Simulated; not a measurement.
# Graphene bilayer from above and from the side

Graphene bilayer; a = 2.465 Å in the plane. The picture shows the structure after relaxing cell and atoms with PBE with D3(BJ) dispersion.

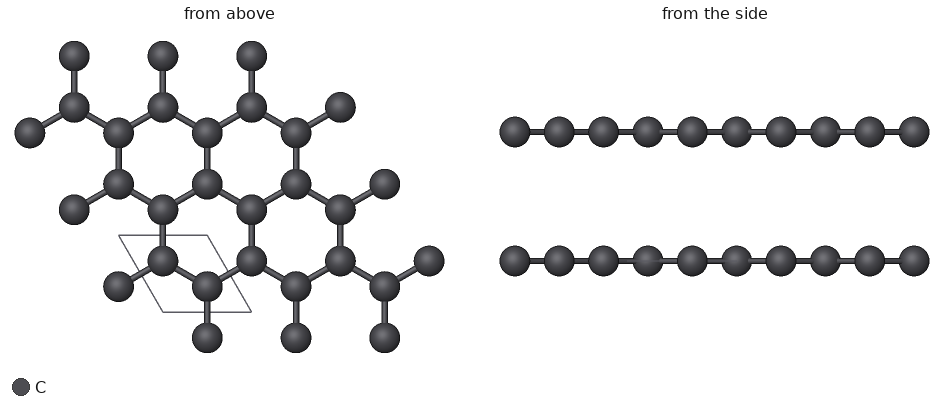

Two layers lie on one another. The gap between them, from the highest nuclei of one to the lowest of the next, measures 3.58 Å, and no bonds cross it. Atoms on its two sides lie straight above one another. Around each C lie three C, in a flat triangle, 1.42 Å away.

Run time: 52 s on 2 threads of Arm Neoverse N1, overloaded host (cell relaxation, PBE-D3(BJ), C, 4 atoms, k-mesh 18×18×1, cutoff 420 eV).
